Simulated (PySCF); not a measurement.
**C8H20BN: density, localisation and related maps**

```yaml
atoms:
  - { symbol: C, position_ang: [4.7693, -0.2998, -0.7992] }
  - { symbol: C, position_ang: [3.3945, -0.6829, -0.2760] }
  - { symbol: C, position_ang: [2.2644, 0.1168, -0.9083] }
  - { symbol: C, position_ang: [0.8821, -0.2685, -0.3939] }
  - { symbol: C, position_ang: [0.6206, -0.0090, 1.1001] }
  - { symbol: B, position_ang: [-0.9648, 0.3640, 1.2471] }
  - { symbol: N, position_ang: [-1.4740, 0.2709, -0.3443] }
  - { symbol: C, position_ang: [-2.0146, -1.0688, -0.6232] }
  - { symbol: C, position_ang: [-2.4917, 1.2788, -0.6591] }
  - { symbol: C, position_ang: [-0.2220, 0.4986, -1.1066] }
  - { symbol: H, position_ang: [4.9859, 0.7640, -0.6094] }
  - { symbol: H, position_ang: [4.8445, -0.4602, -1.8872] }
  - { symbol: H, position_ang: [5.5647, -0.8898, -0.3211] }
  - { symbol: H, position_ang: [3.2155, -1.7589, -0.4509] }
  - { symbol: H, position_ang: [3.3610, -0.5483, 0.8179] }
  - { symbol: H, position_ang: [2.3051, -0.0077, -2.0069] }
  - { symbol: H, position_ang: [2.4290, 1.1938, -0.7165] }
  - { symbol: H, position_ang: [0.7454, -1.3443, -0.6100] }
  - { symbol: H, position_ang: [0.9372, -0.8688, 1.7107] }
  - { symbol: H, position_ang: [1.2425, 0.8442, 1.4235] }
  - { symbol: H, position_ang: [-1.6725, -0.4185, 1.8725] }
  - { symbol: H, position_ang: [-1.1759, 1.5263, 1.5793] }
  - { symbol: H, position_ang: [-2.9310, -1.2104, -0.0382] }
  - { symbol: H, position_ang: [-1.2928, -1.8322, -0.3140] }
  - { symbol: H, position_ang: [-2.2350, -1.1800, -1.6981] }
  - { symbol: H, position_ang: [-3.3626, 1.1228, -0.0093] }
  - { symbol: H, position_ang: [-2.8020, 1.2045, -1.7146] }
  - { symbol: H, position_ang: [-2.0842, 2.2763, -0.4581] }
  - { symbol: H, position_ang: [-0.0087, 1.5779, -1.0537] }
  - { symbol: H, position_ang: [-0.3614, 0.2267, -2.1679] }
```

Geometry: PBE0-D3(BJ)/def2-SVP.

Method: PBE0/pcSseg-1, SCF density, gas phase, non-relativistic (PySCF 2.14.0).

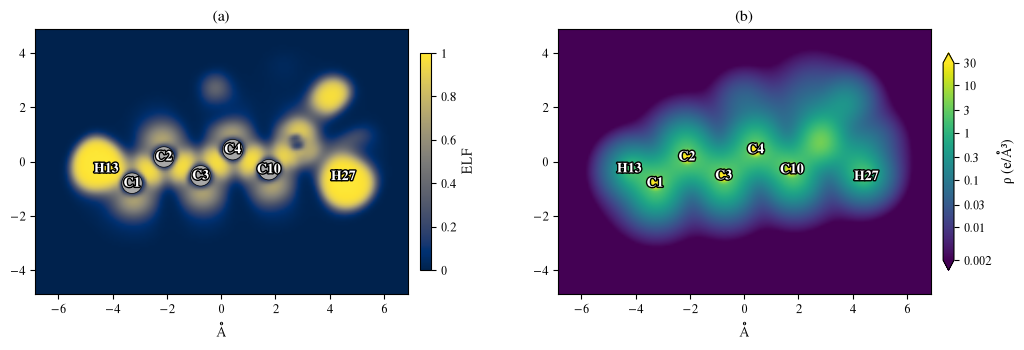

Figure 1. (a) ELF; (b) electron density on the plane of atoms C3, C4 and C10. Grey discs cover the atomic cores in the ELF map.

**Interpret the plot.**

The section cuts through C and H sites.
C–C (1.52 Å): the density is about 1.6 e/Å³ at the midpoint; the ELF peaks at about 0.95 between the atoms (localised, covalent bonding).
C–H (1.10 Å): the density is about 1.9 e/Å³ at the midpoint; the ELF climbs to about 1 towards the hydrogen, as it does in any bond to H: an ordinary covalent bond to hydrogen.

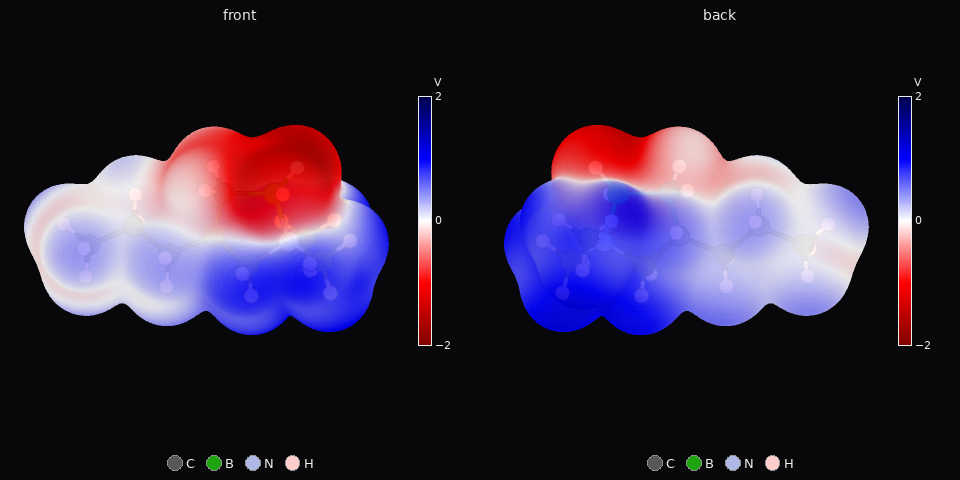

Figure 2. The molecular electrostatic potential painted on the density surface at 0.002 e/bohr³, seen from the front and from behind; the colour scale runs from red (negative) to blue (positive).

**Where is the surface potential most negative and most positive?**

The most negative region (about −1.6 V) lies over H22, the most positive (about +1.2 V) over H25, H27 and H30.

**What dipole moment does the calculation give?**

Its dipole moment is 4.31 D.

Run time: the PBE0/pcSseg-1 NMR shielding run behind this (30 atoms in its input) took 70 s of wall time on one thread of Arm Neoverse V2, with a peak memory of 1.4 GiB. The host was shared, so the time is rough.
